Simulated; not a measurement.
System: armchair GaN nanoribbon (N = 8, H edges).

The structure is that after relaxation.

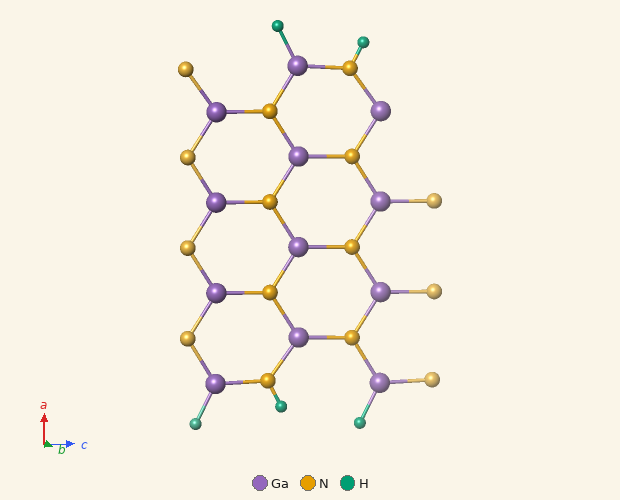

The structure (gallium purple, nitrogen orange, hydrogen teal). Some periodic images of atoms are drawn too.

The cell holds 20 atoms: 8 Ga, 8 N and 4 H. Its edges and angles: a = 20.865 Å, b = 7.000 Å, c = 5.793 Å, α = 90.0°, β = 90.0°, γ = 90.0°. Vacuum lies along a and b. The structure's axis is c.

```xyz
20
Lattice="20.8650 0.0000 0.0000 0.0000 7.0000 0.0000 0.0000 0.0000 5.7926" Properties=species:S:1:pos:R:3
Ga    4.8955    3.5000    5.7998
Ga    8.0595    3.5000    0.0383
Ga   11.2174    3.5000    0.0345
Ga   14.3694    3.5000    0.0438
N     4.9956    3.5000    1.8540
N     8.0690    3.5000    1.9284
N    11.2277    3.5000    1.9273
N    14.3878    3.5000    1.9252
H    17.3609    3.5000    2.2014
H     4.0913    3.5000    2.3244
Ga    6.4956    3.5000    2.9401
Ga    9.6476    3.5000    2.9308
Ga   12.8055    3.5000    2.9346
Ga   15.9695    3.5000    2.9035
N     6.4772    3.5000    4.8215
N     9.6373    3.5000    4.8236
N    12.7960    3.5000    4.8247
N    15.8694    3.5000    4.7503
H     3.5041    3.5000    5.0977
H    16.7737    3.5000    5.2207
```

Level of theory: DFT PBE, plane waves, PAW; relaxation at a fixed period. Settings: stretch 1.04, cutoff 420 eV, 1×1×11 k-mesh, Fermi-Dirac occupations, smearing width 0.05 eV, PAW set soft 2. Values taken over the cell's volume include its vacuum.

Q: What does the calculation give for the electronic bands?

The 148 valence electrons fill 74 bands exactly, which allows a gap. On this path the gap is direct, 2.29 eV, with the valence top at Γ and the conduction bottom at Γ.

The electronic bands at the labelled points (eV, zero at the Fermi level; v1 is the highest filled band, c1 the lowest empty one):

```csv
point,v4,v3,v2,v1,c1,c2,c3,c4
Γ,-1.47,-1.32,-1.27,-1.17,1.12,2.07,3.07,3.25
Z,-1.88,-1.88,-1.50,-1.50,2.88,2.88,3.18,3.18
```

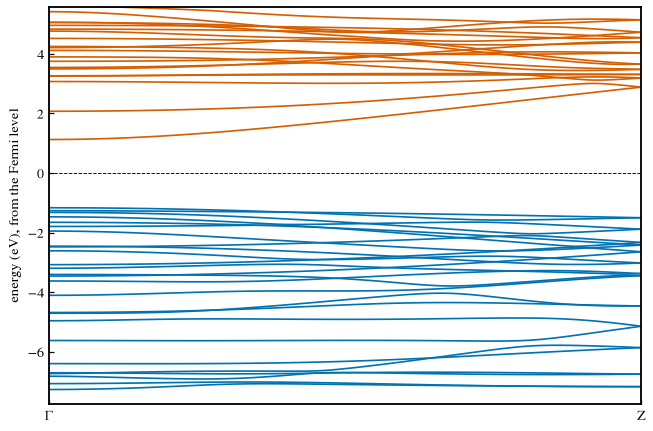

Electronic bands along the path; lines of filled and empty bands in two colours.

The run (relaxation of atoms and bands, PBE, Ga2HN2, 20 atoms, k-mesh 1×1×11, cutoff 420 eV) took 3.2 min on 4 threads of Arm Neoverse V1, shared host.

[Logs are printed without paths, hosts, clocks, repeated set-up lines and the standing remarks that a program may print on its own settings, such as how far it seeks lower states.]

[Hosts, paths, dates, database ids (printed as entryN), source tags and the programs' standing remarks are cut or masked in the printed files.]
